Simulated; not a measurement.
# CH₅FGe₂ (SMILES [CH3][GeH2][Ge][F]): what the fields show

```
atom    x (Å)   y (Å)    z (Å)
   C  -0.6781  1.8891   1.0465
   F  -0.9157  2.2613  -2.2665
  Ge  -2.5151  1.8431   0.3594
  Ge  -2.5559  2.8544  -1.9545
   H  -0.5481  1.1818   1.8777
   H  -0.4260  2.8995   1.3985
   H   0.0045  1.6218   0.2275
   H  -3.5026  2.4735   1.3711
   H  -2.9495  0.3623   0.1890
```

Geometry: PBE0-D3(BJ)/def2-SVP.

Theory: isolated molecule in a Gaussian basis; Kohn-Sham density functional theory, functional PBE0.

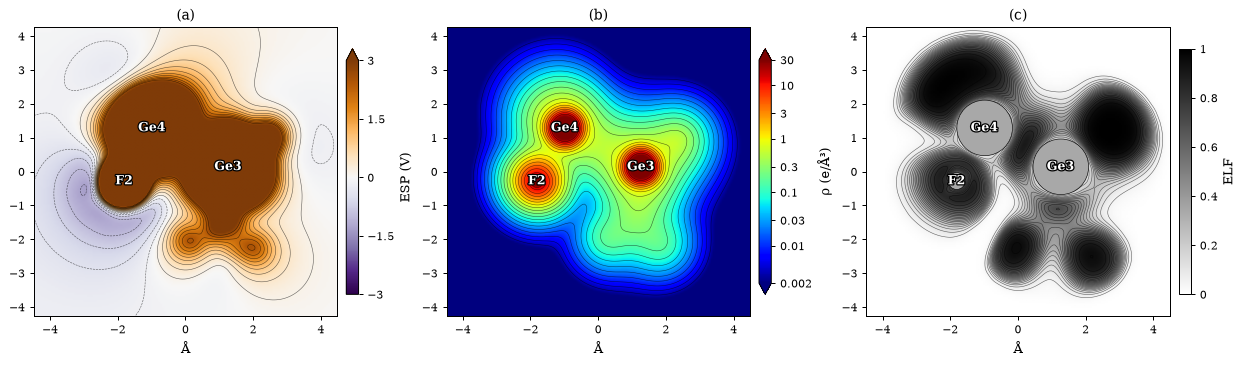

Figure 1. (a) electrostatic potential; (b) total electron density; (c) electron localisation function on the plane of atoms F2, Ge4 and Ge3. Grey discs cover the atomic cores in the ELF map.

Question: Interpret the plot.

Answer: The plane passes through F and Ge nuclei. Ge–F (1.77 Å): ρ is about 0.89 e/Å³ halfway; the ELF peaks at about 0.85 in the valence shell of F, 0.5 Å from its nucleus, and is about 0.20 at the midpoint. Ge–Ge (2.53 Å): ρ at the midpoint is about 0.54 e/Å³; the ELF peaks at about 0.90 between the atoms (a shared electron pair). The ELF also peaks beside F2, away from the bonds: lone-pair regions. In this plane, outside the dense part of the molecule, the potential is most negative (−1.3 V) near F2.

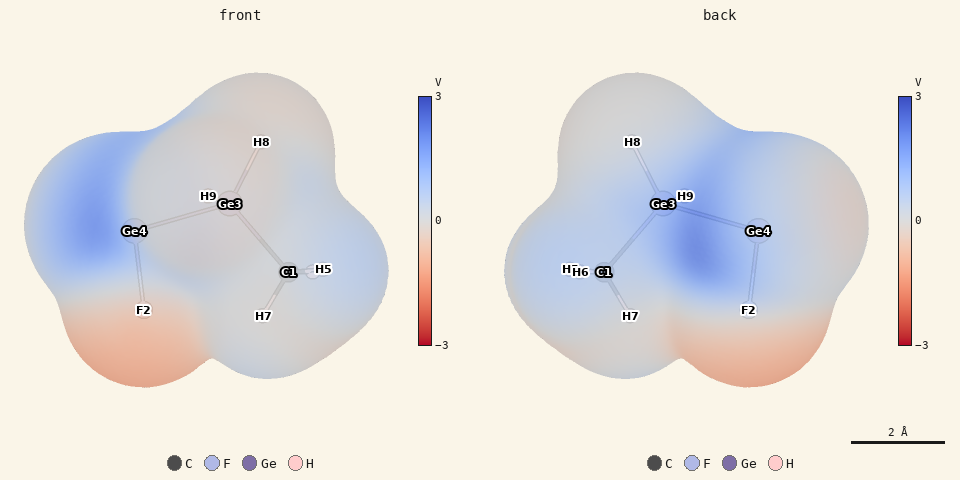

Figure 2. The electrostatic potential painted on the density surface at 0.001 e/bohr³, seen from the front and from behind; the colour scale runs from red (negative) to blue (positive).

Question: Which sites attract a positive test charge, and which a negative one?

Answer: A positive charge is drawn to the negative regions and a negative charge to the positive ones. The most negative region (about −1.1 V) lies over F2, the most positive (about +2.0 V) over Ge4.

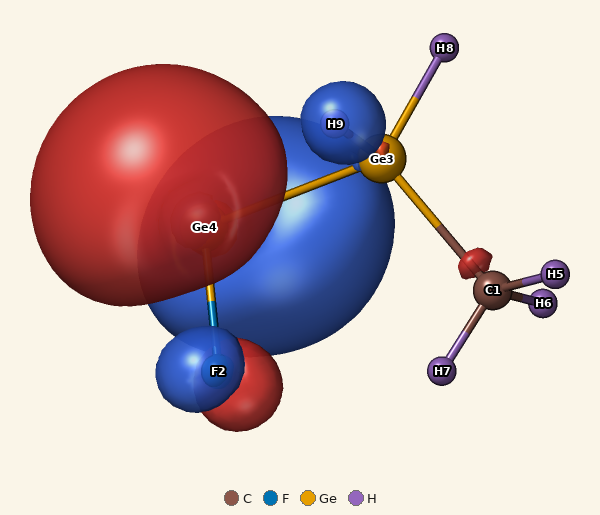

Figure 3. The LUMO at ±0.1 Å⁻³ᐟ² (red and blue are the two phases), seen at a tilt.

Question: Where does this orbital lie, and at what energy?

Answer: By Hirshfeld shares it lies mainly on Ge4 (about 80 %) and Ge3 (about 10 %). Its energy is −2.99 eV.

Cost: the run behind this (9 atoms in its input) took 22 s (wall time) on 2 threads of Arm Neoverse N1. Launch command: `dft run input.yaml --threads 2 --pin off --max-ram 4350MiB --events-out events.jsonl --progress --plain --runs-dir runs`. The host was shared, so the time is rough. The program was a development build.
